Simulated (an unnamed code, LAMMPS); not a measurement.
# Localised basis functions on glassy 77SiO2-6B2O3-8CaO-8MgO (mol %) (142 atoms), part 2 of 3

Wanted: errors and times of a linear-scaling basis for glassy 77SiO2-6B2O3-8CaO-8MgO (mol %) (142 atoms). A setting counts as converged where the r.m.s. difference of forces stays under 1 % of the r.m.s. force.

unnamed code; Kohn-Sham DFT, PBE, PAW (set soft_2), plane waves.

The cell: 37 Si, 6 B, 4 Ca, 4 Mg and 91 O. The quench rate of 30 K/ps is many orders above laboratory rates. The starting topology of bonds comes from the classical model. The Brillouin zone is sampled at Γ only, in a cell whose shortest periodic width is 12 Å.

So far. Step 4 (Support functions medium): Forces differ from the reference by 0.87 meV/Å r.m.s., 0.078 % of their size, well within a tolerance of 1 %; the energy by -5.0 meV/atom. It took 3.1 min and 14 cycles; the reference's time can't be set against it, since the two runs asked for unlike analyses. Step 5 (Support functions low): Forces differ from the reference by 0.92 meV/Å r.m.s., 0.082 % of their size, well within a tolerance of 1 %; the energy by -5.0 meV/atom.

## 6. Support functions medium, radius 3.53 Å

The radius confines each support function; a larger one gives more freedom and more work per atom. Besides, the program derives a nominal cutoff of 464 eV for this run, against the reference's 420.

This step: Kohn-Sham DFT, PBE, PAW (set soft_2), localised support functions (medium) (unnamed code).

File input.yaml:

```yaml
crystal:
  lattice:
    - [12.35152, 0.0, 0.0]
    - [0.0, 12.35152, 0.0]
    - [0.0, 0.0, 12.35152]
  atoms:
    [... the 142 atom lines of step 3 ...]
kpoints:
  mp_grid: { grid: [1, 1, 1] }
hamiltonian:
  xc: pbe
scf:
  occupations: { method: fixed }
  eigensolver: { kind: { support_functions: { accuracy: medium, radius: 3.53 } } }
  max_iter: 150
output:
  forces: true
  eigenvalues: true
```

Started as:

```console
> dft run input.yaml --threads 4 --pin off --max-ram 8192MiB --backend cpu --events-out ev --progress --plain --runs-dir out
```

Numbers of over 12 decimals in the logs are rounded to 6 here.

The log of the run:

```text
[...]
Crystal: 142 atoms, lattice volume = 1884.348 Å³
Basis set: ecut = 464 eV, 42931 PW (Γ), exchange–correlation on 180×180×180 points (8 copies of the dense FFT grid, shifted against one another)
Bands: 476, of which v1, the nominal top of the filled ones, is band 396 counted from 1 (395 counted from 0)
Symmetry: 1 space group operations
k-points: 1
[...]
SCF iter   1: F=—  HF=-91188.484244 eV  |F-HF|=—  |Δ(HF+E_count)|=         —  Δρ=1.10e-1  dr2=2.37e2  ethr=1.00e-1
[...]
SCF iter  13: F=—  HF=-91205.197168 eV  |F-HF|=—  |Δ(HF+E_count)|=   3.29e-3  Δρ=1.41e-5  dr2=8.28e-6  ethr=6.72e-9  κ⁻¹=3.0e-5(r=7)
SCF iter  14: F=-91205.199891 eV  HF=-91205.199892 eV  |F-HF|=1.06e-6  |Δ(HF+E_count)|=   2.72e-3  Δρ=9.19e-6  dr2=2.20e-6  ethr=1.05e-9
SCF 1 converged in 14 iterations: F = -91205.238425 eV  dr2 = 2.20e-6
[...]
SCF converged after 14 iterations
[...]
Free energy (F): -91205.238425 eV
[...]
Internal energy: -91205.238425 eV  (E = F + TS)
E sigma→0 (E₀):  -91205.238425 eV
Fermi energy:    4.419190 eV
[...]
Σ components = -91205.238425   (vs F -91205.238425, Δ=0.00e0)
--- Forces (eV/Å), atoms counted from 1 ---
  atom   1  Si    -2.56065172     0.23823048     1.09539560
  atom   2  Si    -3.02801206     1.81848175     0.40058649
  atom   3  Si     1.28369853    -2.51218847    -2.19509429
  atom   4  Si    -0.20154694     0.62104468    -1.55357179
[...]
atom 142  O     -1.86578168     1.89526974    -1.67603438
  max |Σ_I F_I| component: 6.07e-3 eV/Å
--- Band table (eV) ---
[...]
```

Wall time 3 min (4 threads of Arm Neoverse V2, shared host); peak memory 5.2 GiB; 12 min of CPU time.

Keys that differ from the reference: support_functions.accuracy = "medium", support_functions.radius = 3.53 and scf.max_iter = 150.

Forces differ from the reference by 0.90 meV/Å r.m.s., 0.081 % of their size, well within a tolerance of 1 %; the energy by -5.0 meV/atom. It took 3 min and 14 cycles; the reference's time can't be set against it, since the two runs asked for unlike analyses.

## 7. Another try, on a changed input

The input is spoilt on purpose; the run shows how that looks.

This step: Kohn-Sham DFT, gga, PAW (set soft_2), plane waves (unnamed code).

input.yaml, the sections that differ from step 6:

```yaml
hamiltonian:
  xc: gga
scf:
  occupations: { method: fixed }
  max_iter: 50
output:
  forces: true
# crystal, kpoints: as in step 6
```

The log of the run:

```text
Error: YAML parse error: error: line 152 column 7: hamiltonian.xc: unknown variant `gga`, expected one of `lda`, `lda-pw`, `pw92`, `pbe`, `pbesol`, `rpbe`, `revpbe`, `blyp`, `pbe0`, `revpbe0`, `b3lyp`, `b3lyp5`, `hse06`, `wpbeh`, `hiss`, `lc_wpbe`, `cam_b3lyp`, `hf`, `r2scan`, `r2scanh`, `r2scan0`, `r2scan50`
   --> <input>:152:7
    |
150 |   mp_grid: { grid: [1, 1, 1] }
151 | hamiltonian:
152 |   xc: gga
    |       ^ hamiltonian.xc: unknown variant `gga`, expected one of `lda`, `lda-pw`, `pw92`, `pbe`, `pbesol`, `rpbe`, `revpbe`, `blyp`, `pbe0`, `revpbe0`, `b3lyp`, `b3lyp5`, `hse06`, `wpbeh`, `hiss`, `lc_wpbe`, `cam_b3lyp`, `hf`, `r2scan`, `r2scanh`, `r2scan0`, `r2scan50`
153 | scf:
154 |   occupations: { method: fixed }
    |
```

Elapsed: 0.01 s, on 4 threads; peak memory 0.024 GiB.

The run ended with an error.

The program's message: “Error: YAML parse error: error: line 152 column 7: hamiltonian.xc: unknown variant `gga`, expected one of `lda`, `lda-pw`, `pw92`, `pbe`, `pbesol`, `rpbe`, `revpbe`, `blyp`, `pbe0`, `revpbe0`, `b3lyp` …”

The fault in the input: an unknown functional (hamiltonian.xc = "gga"). The fix is to type the functional by a name that the program lists.

## 8. Other settings

Changed here: scf.occupations.method = "methfessel_paxton" and scf.occupations.width = 0.15.

This step: Kohn-Sham DFT, PBE, PAW (set soft_2), plane waves (unnamed code).

File input.yaml:

```yaml
crystal:
  lattice:
    - [12.35152, 0.0, 0.0]
    - [0.0, 12.35152, 0.0]
    - [0.0, 0.0, 12.35152]
  atoms:
    [... the 142 atom lines of step 3 ...]
kpoints:
  mp_grid: { grid: [1, 1, 1], shift: [0.0, 0.0, 0.0] }
hamiltonian:
  xc: pbe
scf:
  occupations: { method: methfessel_paxton, width: 0.15 }
output:
  forces: true
  stress: true
  populations: true
  dos:
    method: { smearing: { sigma: 0.15 } }
    de: 0.1
    projected: { site_lists: { B: [B], Ca: [Ca], Mg: [Mg], O: [O], Si: [Si] } }
  eigenvalues: true
```

The log of the run:

```text
[...]
Crystal: 142 atoms, lattice volume = 1884.348 Å³
Basis set: ecut = 420 eV, 36785 PW (Γ), exchange–correlation on 180×180×180 points (8 copies of the dense FFT grid, shifted against one another)
Bands: 538, of which v1, the nominal top of the filled ones, is band 396 counted from 1 (395 counted from 0)
Symmetry: 1 space group operations
[...]
k-points: 1
[...]
SCF iter   1: F=—  HF=-91204.540396 eV  |F-HF|=—  |Δ(HF+E_count)|=         —  Δρ=2.47e-3  dr2=1.85e-1  ethr=1.77e-3  ⟨swp⟩=7.0  Hψ=2831  notcnv=0  defer=67
[...]
SCF iter   9: F=—  HF=-91204.532956 eV  |F-HF|=—  |Δ(HF+E_count)|=   8.74e-8  S|Δr|=    0.00e0  Δρ=2.53e-6  dr2=1.38e-7  ethr=2.17e-10  ⟨swp⟩=2.0  Hψ=692  notcnv=0  defer=68
SCF iter  10: F=-91204.532956 eV  HF=-91204.532956 eV  |F-HF|=2.13e-8  |Δ(HF+E_count)|=   3.99e-8  S|Δr|=    0.00e0  Δρ=1.61e-6  dr2=4.25e-8  ethr=1.26e-11  ⟨swp⟩=17.0  Hψ=3478  notcnv=0
SCF 1 converged in 10 iterations: F = -91204.532956 eV  dr2 = 4.25e-8
[...]
SCF converged after 10 iterations
[...]
Free energy (F): -91204.532956 eV
[...]
Internal energy: -91204.532956 eV  (E = F + TS)
E sigma→0 (E₀):  -91204.532956 eV
Fermi energy:    5.653967 eV
Step filling:    the computed levels leave a gap of 2.4718 eV = 16.5 smearing widths at the electron count; against every level under it full and every level over it empty, smearing changes F+E_penalty+E_count by +2.74e-28 meV and its σ→0 estimate by -9.10e-27 meV
[...]
Σ components = -91204.532956   (vs F -91204.532956, Δ=0.00e0)
--- Forces (eV/Å), atoms counted from 1 ---
  atom   1  Si    -2.56055452     0.23816818     1.09637688
  atom   2  Si    -3.02714987     1.81894211     0.40073794
  atom   3  Si     1.28418631    -2.51194754    -2.19606993
  atom   4  Si    -0.20095280     0.62096893    -1.55288722
[...]
atom 142  O     -1.86524475     1.89492672    -1.67564425
  max |Σ_I F_I| component: 6.03e-5 eV/Å
--- Stress (GPa, compression-positive) ---
        1.975925      -0.239404       0.811856
       -0.239401       0.625990       0.987955
        0.811860       0.987956       0.459750
  P = ⅓ Tr σ = 1.0206 GPa (10.206 kbar)
--- Band table (eV) ---
[...]
--- Löwdin populations: 142 sites ---
  site symbol       q [e]
     0     Si      2.3238
     1     Si      2.2168
     2     Si      2.3047
[...]
141      O      6.6299
  spilling = 0.012757 (of n_electrons = 792.000000)
```

It took 50 s on 4 threads; peak memory 2.9 GiB.

Forces differ from the reference by 0.003 meV/Å r.m.s., 3.0e-4 % of their size.

## 9. What each setting buys

Differences are against the plane-wave reference (Kohn-Sham DFT, PBE, PAW (set soft_2), plane waves), whose r.m.s. force component is 1.12 eV/Å. Energies are set beside the reference only for runs with its functional, potentials and electron count. Times are for 4 threads of Arm Neoverse V2, shared host. The reference's time includes the DOS, ELF, the stress and grids, which some other runs skip.

```csv
run,"Δ force, r.m.s. (meV/Å)",share of r.m.s. force (%),Δ energy (meV/atom),Δ pressure (GPa),Δ gap (eV),cycles,time,host memory (GiB)
reference,-,-,-,-,-,10,50 s,2.9
support functions medium,0.868,0.0778,-4.97,-,-8.0e-4,14,3.1 min,5.4
support functions low,0.918,0.0823,-4.97,-,-0.001,13,2.9 min,5.3
"support functions medium, radius 3.53 Å",0.904,0.0811,-4.97,-,-0.0011,14,3 min,5.2
scf.occupations.method = "methfessel_paxton" and scf.occupations.width = 0.15,0.003,3.0e-4,0,0,0,10,50 s,2.9
```

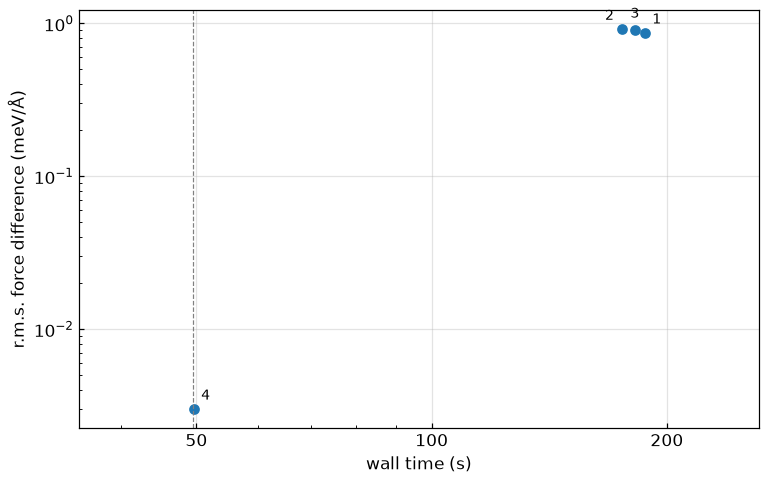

Force difference from the reference against wall time; the dashed line marks the reference's time. Points: 1 support functions medium; 2 support functions low; 3 support functions medium, radius 3.53 Å; 4 scf.occupations.method = "methfessel_paxton" and scf.occupations.width = 0.15.

## 10. What the reference run shows

With the settings judged, the reference run is read for its physics.

Neighbours are counted within 2.08 Å (O-Si), 1.83 Å (O-B), 3.22 Å (O-Ca), 2.42 Å (O-Mg).

Length of the force by element and coordination:

| element | coordination | atoms | mean length of the force (eV/Å) | spread | least | most |
| --- | --- | --- | --- | --- | --- | --- |
| B | all | 6 | 2.19 | 0.703 | 1.28 | 3.50 |
| B | 3 | 3 | 2.48 | 0.740 | 1.79 | 3.50 |
| B | 4 | 3 | 1.89 | 0.519 | 1.28 | 2.55 |
| Ca | all | 4 | 1.52 | 0.229 | 1.21 | 1.85 |
| Ca | 5 | 1 | 1.54 | 0 | 1.54 | 1.54 |
| Ca | 6 | 1 | 1.85 | 0 | 1.85 | 1.85 |
| Ca | 7 | 2 | 1.34 | 0.129 | 1.21 | 1.47 |
| Mg | all | 4 | 1.57 | 0.386 | 1.15 | 2.02 |
| Mg | 3 | 1 | 2.02 | 0 | 2.02 | 2.02 |
| Mg | 4 | 2 | 1.52 | 0.370 | 1.15 | 1.89 |
| Mg | 5 | 1 | 1.23 | 0 | 1.23 | 1.23 |
| O | all | 91 | 1.42 | 0.722 | 0.227 | 3.33 |
| O | 2 | 63 | 1.32 | 0.716 | 0.227 | 3.33 |
| O | 3 | 28 | 1.67 | 0.678 | 0.444 | 3.14 |
| Si | all | 37 | 2.40 | 0.944 | 0.267 | 4.37 |

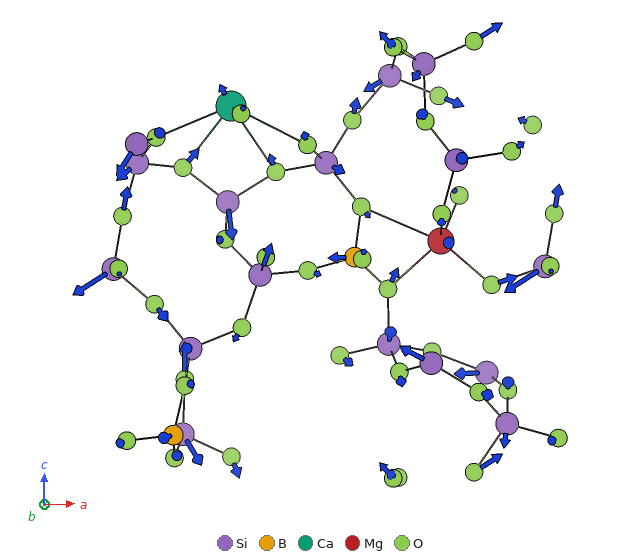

Forces as arrows; the longest in the cell is 4.37 eV/Å. Drawn is a slice 4 Å thick, seen along the normal of the ac plane. Bonds to atoms that aren't drawn are left out.

Löwdin charges by element and coordination (they lack the spilled electrons, 0.071 e an atom on average):

| element | coordination | atoms | mean charge (e) | spread | least | most |
| --- | --- | --- | --- | --- | --- | --- |
| B | all | 6 | 0.604 | 0.0401 | 0.552 | 0.675 |
| B | 3 | 3 | 0.639 | 0.026 | 0.616 | 0.675 |
| B | 4 | 3 | 0.57 | 0.0131 | 0.552 | 0.583 |
| Ca | all | 4 | 1.80 | 0.0119 | 1.79 | 1.82 |
| Ca | 5 | 1 | 1.82 | 0 | 1.82 | 1.82 |
| Ca | 6 | 1 | 1.79 | 0 | 1.79 | 1.79 |
| Ca | 7 | 2 | 1.80 | 0.001 | 1.79 | 1.80 |
| Mg | all | 4 | 1.64 | 0.0122 | 1.62 | 1.65 |
| Mg | 3 | 1 | 1.62 | 0 | 1.62 | 1.62 |
| Mg | 4 | 2 | 1.65 | 0.0011 | 1.65 | 1.65 |
| Mg | 5 | 1 | 1.64 | 0 | 1.64 | 1.64 |
| O | all | 91 | -0.790 | 0.105 | -1.03 | -0.569 |
| O | 2 | 63 | -0.788 | 0.111 | -1.03 | -0.569 |
| O | 3 | 28 | -0.796 | 0.0906 | -1.03 | -0.630 |
| Si | all | 37 | 1.75 | 0.0423 | 1.63 | 1.79 |

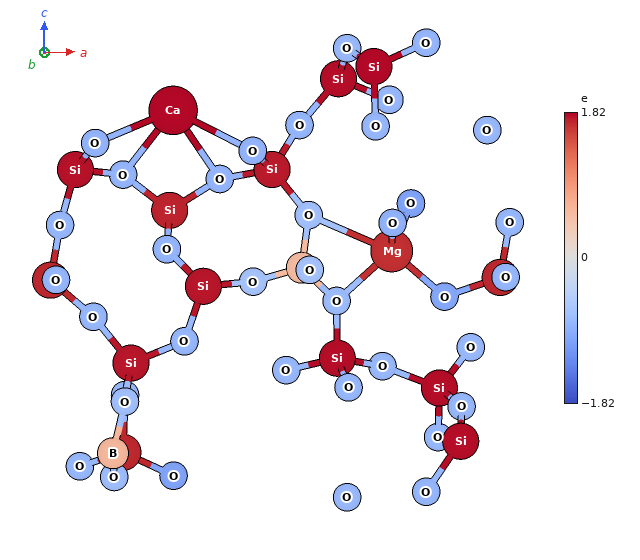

Atoms coloured by Löwdin charge. Drawn is a slice 4 Å thick, seen along the normal of the ac plane. Bonds to atoms that aren't drawn are left out.

Density of states as counts of states in windows of 1 eV (from the Fermi level), total and the larger projections:

```csv
from (eV),to (eV),total,O p,Si p
-14,-12,0.0,0.0,0.0
-12,-11,6.4,4.2,0.2
-11,-10,20.5,13.8,1.0
-10,-9,23.7,16.4,1.8
-9,-8,30.6,22.3,3.9
-8,-7,54.5,41.4,9.3
-7,-6,34.6,26.9,4.3
-6,-5,53.9,45.0,4.2
-5,-4,85.5,75.9,4.0
-4,-3,96.0,89.0,2.9
-3,-2,84.3,80.0,1.6
-2,-1,33.4,31.7,0.7
-1,0,21.7,20.4,0.5
0,1,1.0,1.0,0.0
1,2,0.0,0.0,0.0
2,3,4.4,0.3,0.2
3,4,13.0,0.5,0.8
4,5,28.9,1.6,3.4
```

With fixed occupations the program's Fermi level is the highest filled level; weight inside the gap is the broadening of levels at its edges.

Between -26 and -14 eV lie 206 more states.

The stored curve holds about 752 of the 792 electrons; the rest, give or take the few that broadening carries across the Fermi level, lie in deeper levels below its range.

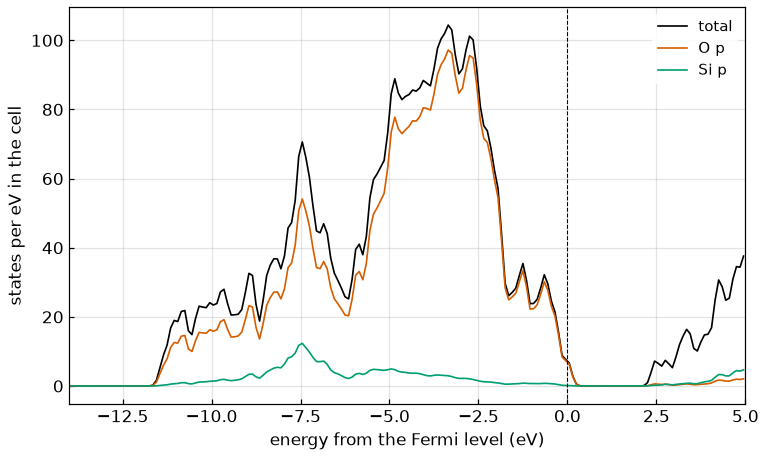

Total and projected density of states, with the broadening of the input.

The levels nearest the highest filled one (over half full), pooled over k-points and spins:

```
level less the highest filled one (eV)  occupation
                                -0.585           2
                                -0.527           2
                                -0.436           2
                                -0.319           2
                                -0.283           2
                                     0           2
                                  2.47           0
                                  2.78           0
                                  3.09           0
                                  3.25           0
                                  3.38           0
                                  3.47           0
```

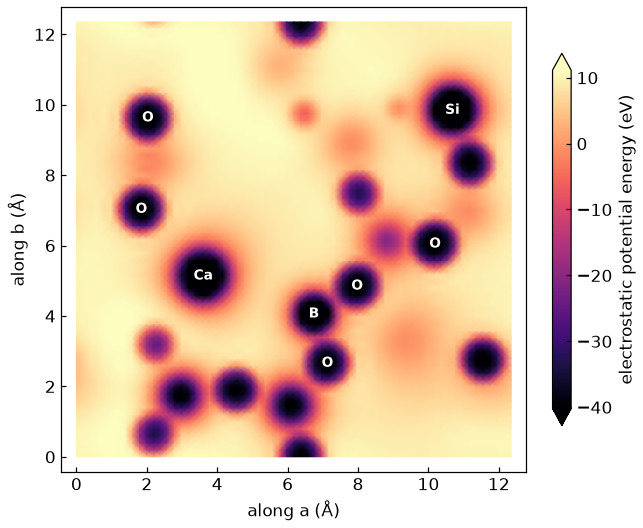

Electrostatic potential energy in the ab plane at fractional z = 0.220, with atoms of Si and B and Ca and O within 0.2 Å of it. With pseudopotentials it is smooth inside the atoms' cores, unlike the true potential. The map starts off the cell's origin, so that atoms lie inside it.

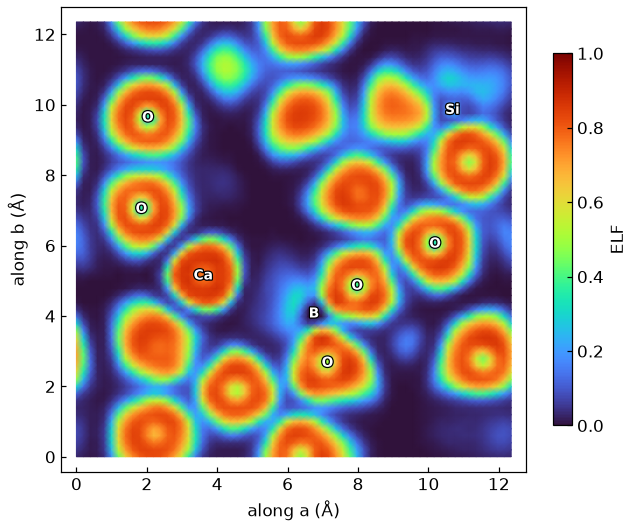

ELF in the ab plane at fractional z = 0.220, with atoms of Si and B and Ca and O within 0.2 Å of it. It is the smooth field of the valence electrons, not physical close to the nuclei. The map starts off the cell's origin, so that atoms lie inside it.

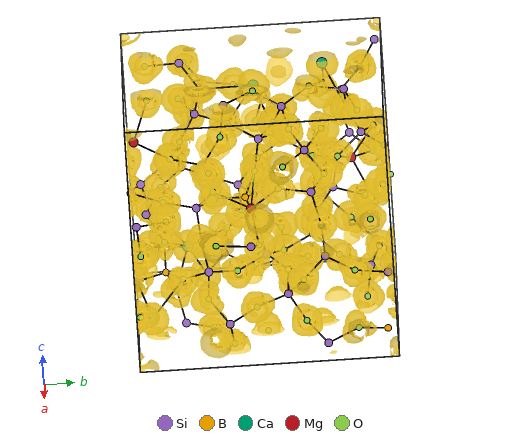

Surface of ELF = 0.8. Bonds to atoms that aren't drawn are left out.

Mean Löwdin charges: B +0.60, Ca +1.80, Mg +1.64, O -0.79, Si +1.75 e (they miss 1.3 % of the electrons, so they add up to more than the cell's charge).

(Continued in part 3 of 3.)

[Logs are printed without paths, hosts, clocks, repeated set-up lines and the standing remarks that a program may print on its own settings, such as how far it seeks lower states.]

[Hosts, paths, dates, database ids (printed as entryN), source tags and the programs' standing remarks are cut or masked in the printed files.]
